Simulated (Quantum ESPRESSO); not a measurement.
# Gap and tunnelling decay at a withheld lattice constant: CsI, caesium chloride type

**Set-up.** Quantum ESPRESSO 7.5 (pw.x, pwcond.x with ikind = 0), PBE, GBRV ultrasoft, cubic crystals. κ is the slowest decay along [001] at mid-gap among three points across the current.

| a (Å) | gap on the mesh (eV) | κ (1/Å) |
| --- | --- | --- |
| 4.319 | 3.886 | 0.251 |
| 4.457 | 4.078 | 0.258 |
| 4.733 | 3.565 | 0.269 |
| 4.871 | 3.348 | 0.273 |

**Question.** What are gap and κ at a = 4.595 Å?

**Fit.** A line through the rows at 4.457 and 4.733 Å gives a gap of 4.078 + 0.500 × (3.565 − 4.078) = 3.82 eV and κ = 0.264 1/Å. The two-band model κ = 0.5123 √(m* E_g/4) needs m* = 0.249 at 4.457 Å; with that mass and the new gap, κ = 0.250 1/Å.

**Check.** The gap is 3.827 eV and κ = 0.264 1/Å. The line misses the gap by −0.005 eV and κ by −0.2 %; the two-band estimate misses κ by −5.4 %.

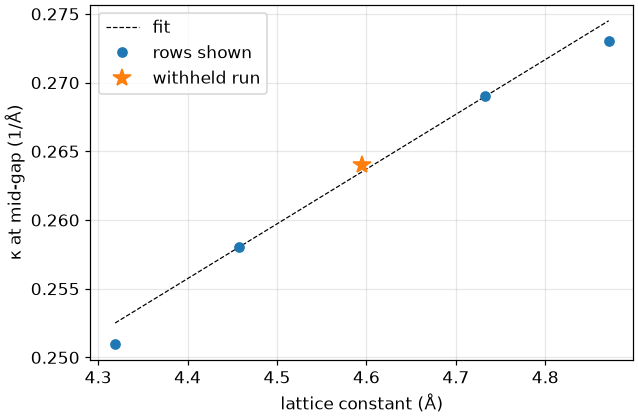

The rows shown, the fit and the withheld run.

**Limits.** The structure type is imposed. Local and semilocal gaps and decay constants are too small; no spin-orbit coupling. For an indirect gap m* is a fitting number alone.

Wall times in the study that this comes from, which may hold more runs than are used here (PBE, CsI, 2 atoms), all on 2 MPI ranks of Intel Xeon Platinum 8559C (Emerald Rapids), shared host:

| program | run | k-mesh | cutoff | runs | wall time |
| --- | --- | --- | --- | --- | --- |
| Quantum ESPRESSO's pw.x | SCF | 6×6×6 | 40 Ry | 5 | 5.5 to 6.9 s each |
| Quantum ESPRESSO's pwcond.x | complex bands | – | – | 5 | 71 s to 2 min each |

Each time is that of one step. Some steps read the files of earlier runs, which need not all be listed here.
